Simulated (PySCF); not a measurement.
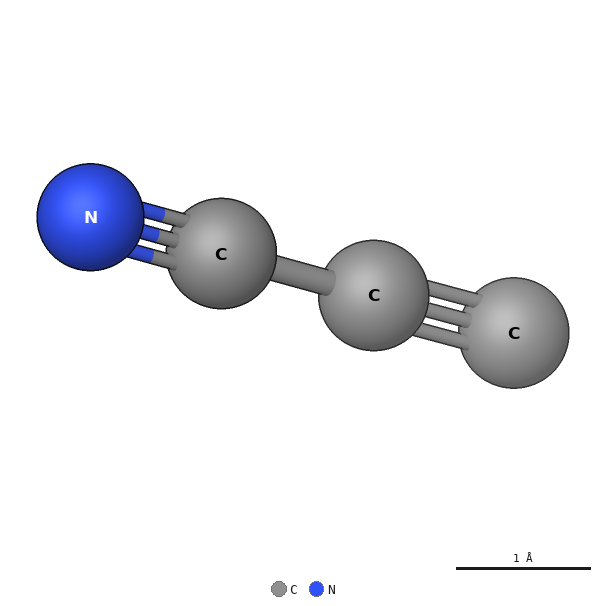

(Drawn from a calculation with PySCF.)

A ball-and-stick model of a molecule. Double and triple bonds are drawn as two and three sticks.

State: charge −1, singlet.

Q: Which formula does it have?

A: C3N(-), 4 atoms: 3 carbon and 1 nitrogen.

Q: Which point group does it belong to?

A: C∞v.

Q: How many sets of symmetry-equivalent atoms are there?

A: 4: 1 C, 1 C, 1 C, 1 N.

The PBE0-D3(BJ)/def2-SVP geometry optimisation behind this (4 atoms in its input) took 2.6 s of wall time on one thread (processor not recorded).
